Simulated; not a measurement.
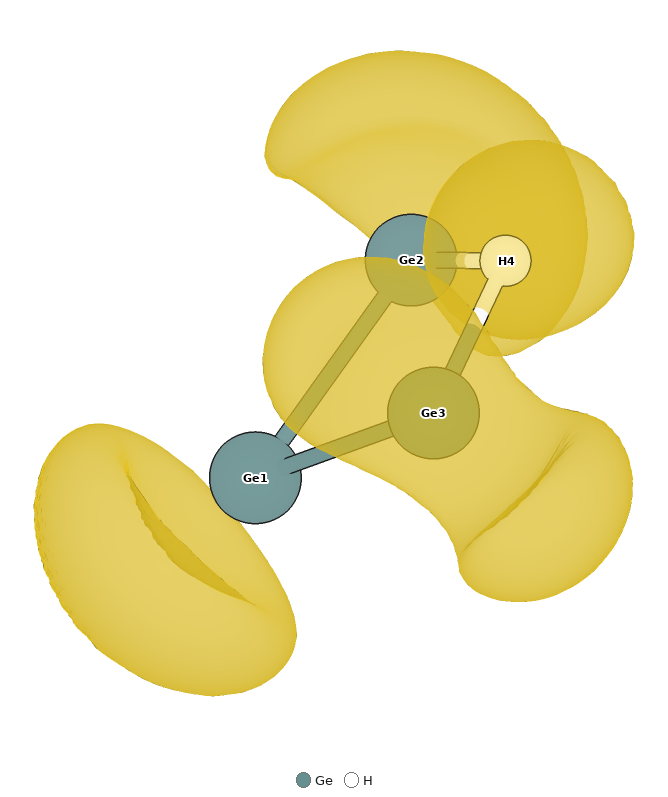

Ge$_{3}$H (quartet). Isosurface of the electron localisation function at 0.75 (yellow), seen at an oblique angle. Core shells and regions of very low density are left out.

Geometry: PBE0-D4/def2-SVP.

The calculation used UKS PBE0-D4/def2-TZVP.

```xyz
4

Ge    0.7715    1.6455    0.3508
Ge    1.0932   -0.6060   -0.7162
Ge   -1.3564    0.1524    0.6410
H    -0.5083   -1.1919   -0.2756
```

Identify the bonds, lone pairs and shells in this picture.

At this value the surface marks out one region around a hydrogen nucleus, two lobes on Ge, pointing away from the bonds (non-bonding electrons) and one region wrapped around Ge (its valence shell).

Values along some short contacts:
Ge–Ge (2.51 Å): the ELF peaks at about 0.70 between the atoms. Ge–H (1.76 Å): the ELF climbs to about 1 towards the hydrogen.

The PBE0-D4/def2-TZVP single point behind this (4 atoms in its input) took 6.5 s of wall time on 4 threads of Arm Neoverse V2. The host was shared with other jobs. The program was a development build.
